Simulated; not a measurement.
Be3Pt (4 atoms in the cell), run with an electronic-structure code.

```
crystal:
  lattice:
    - [4.2880455629, 0.0, 0.0]
    - [-2.1440227814, 3.7135563901, 0.0]
    - [0.0, 0.0, 2.6330625351]
  atoms:
    - { symbol: Be, position: [0.5, 0.0, 0.5] }
    - { symbol: Be, position: [0.5, 0.5, 0.5] }
    - { symbol: Be, position: [0.0, 0.5, 0.5] }
    - { symbol: Pt, position: [0.0, 0.0, 0.0] }
basis:
  ecutwfc: 420
kpoints:
  mp_grid: { grid: [12, 12, 18] }
hamiltonian:
  xc: pbe
scf:
  occupations: { method: fermi_dirac, width: 1.0 }
  max_iter: 75
output:
  forces: true
  eigenvalues: true
  stress: true
```

Launched with:
```bash
dft run input.yaml --threads 1 --pin off --max-ram 2560MiB --backend cpu --events-out ev --progress --plain --runs-dir out
```

Will this run converge, and how?

The run converged; it took 6 iterations. The residual falls at every step. The input holds a fault (a smearing of electronvolts). The SCF closed all the same, which doesn't make the results meaningful for the real system.

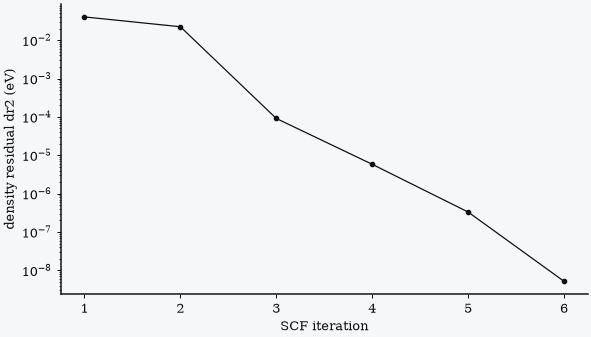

SCF iterations of a calculation: density residual dr2. The starting density is a sum of atomic densities corrected by a trained network.

The run behind this (4 atoms in its input) took 13 s on one thread of Arm Neoverse V1, with a peak memory of 0.44 GiB. The host was shared with other jobs. The program was a development build.
